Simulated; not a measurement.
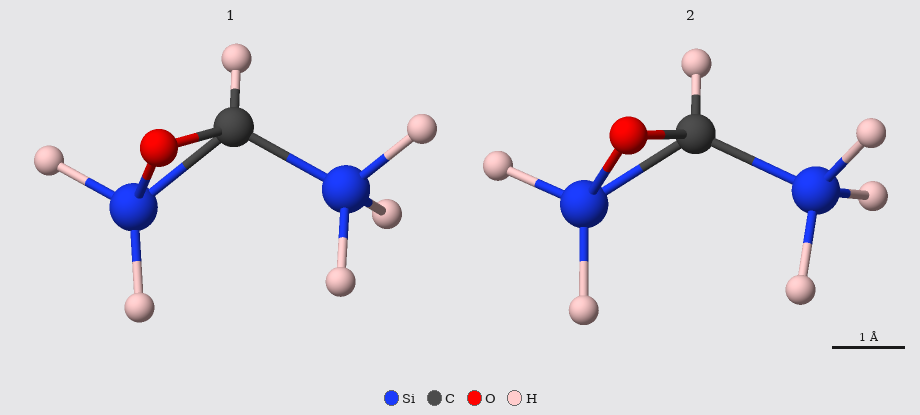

Two geometries of CH6OSi2 (coarse preliminary run), drawn at one scale. One is the start of a relaxation, the other its converged end. The picture is a ball-and-stick view, seen at a tilt.

Method: RKS PBE-D4/def2-SVP. (force threshold 0.03 eV/Å; at most 200 steps)

**Which of the two is the end point?**

Structure 2 is the relaxed one. The start comes from a force field. An H atom moves most after the best rigid fit: 0.44 Å. By element the largest moves are H 0.44 Å, O 0.24 Å, C 0.21 Å, Si 0.18 Å. Near-neighbour distances that change, for instance: O–Si 1.576 → 1.711 Å, C–O 1.401 → 1.495 Å, C–Si 1.807 → 1.890 Å, H–Si 1.420 → 1.495 Å. Among the angles between lasting bonds that change: Si–C–Si 113.2° → 122.7°, H–Si–H 122.7° → 114.7°, O–Si–H 108.9° → 116.2°. Among other motions, torsion angles change about C–Si by about 25°. The energy falls by 0.838 eV in 7 accepted moves (9 points after the start). Largest force component: 4.9 eV/Å at the start, 0.0088 eV/Å at the end. The line search rejected the trial steps at points 3, 8 of the run, counted from 0.

Run time: a run of the calculation behind this (10 atoms in its input) took 13 s of wall time on 2 threads of AMD EPYC 7B13. Command: `dft run in.yaml --threads 2 --pin off --events-out ev --progress --plain --max-ram 4352MiB`. The host was shared with other jobs. The program was a development build.
